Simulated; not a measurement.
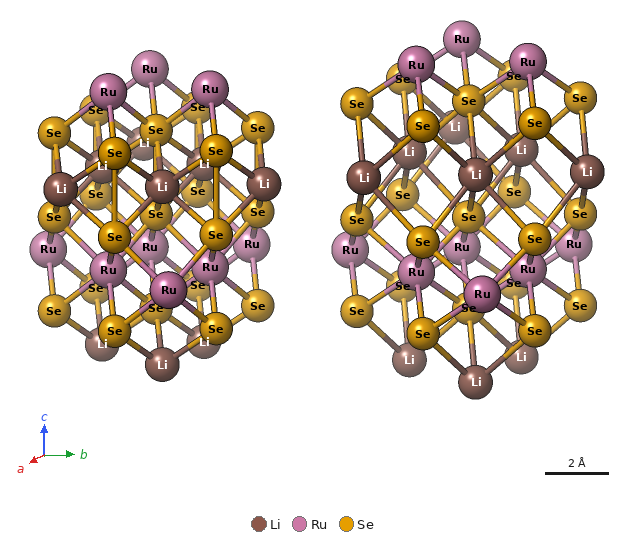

Two geometries of solid LiRuSe₂ (a generated structure, set up in P-6m2) (coarse preliminary run), drawn at one scale. One is the start of a relaxation, the other its converged end. The picture is a ball-and-stick view of the atoms within 5.0 Å of the atom that moves most (axes of the cell of the calculation), seen slightly off an axis.

Level of theory: DFT PBE, scalar-relativistic, plane waves, PAW. Settings: plane-wave cutoff 420 eV; k-point mesh 6 × 6 × 4; occupations gaussian; smearing width 0.1 eV; collinear spin; cell and atoms relaxed; force threshold 0.04 eV/Å; at most 70 steps.

**Which geometry has the lower energy?**

The right one is the relaxed one. The largest moves relative to the cell, 0.30 Å, are those of Se atoms. Li and Ru stay in place. The drawn cell changes as follows: a = b 3.248 → 3.571 Å (+9.9 %), c 5.829 → 6.802 Å (+16.7 %); the volume changes by +41.0 %. Near-neighbour distances that change, for instance: Se–Se 2.745 → 3.799 Å, Li–Se 2.324 → 2.803 Å, Se–Se 3.248 → 3.571 Å, Ru–Se 2.428 → 2.550 Å. Among the angles between lasting bonds that change: Se–Li–Se 72.4° → 85.3°, Se–Li–Se 88.7° → 79.1°, Li–Se–Li 88.7° → 79.1°. The space group stays P-6m2 (No. 187). The energy falls by 2.294 eV per cell of the calculation in 7 accepted moves (9 points after the start). Largest force component: 0.92 eV/Å at the start, 0.0029 eV/Å at the end. Pressure: 42.67 GPa at the start and −0.01 GPa at the end. At 2 points the geometry stayed and the basis and grid were re-selected for the new cell (energy shift of 30.4 meV per cell of the calculation at most each time). The program noted that the starting moments weren't kept. The run may lie on a higher electronic state than the lowest, so the end point isn't shown to be the ground-state structure.

The PBE cell relaxation behind this (4 atoms in its input) took 2.4 min on one thread of Arm Neoverse V2, with a peak memory of 0.37 GiB. Launch command: `dft run input.yaml --threads 1 --pin off --max-ram 2560MiB --backend cpu --events-out ev --progress --plain --runs-dir out`. The host was shared, so the time is rough. The program was a development build.
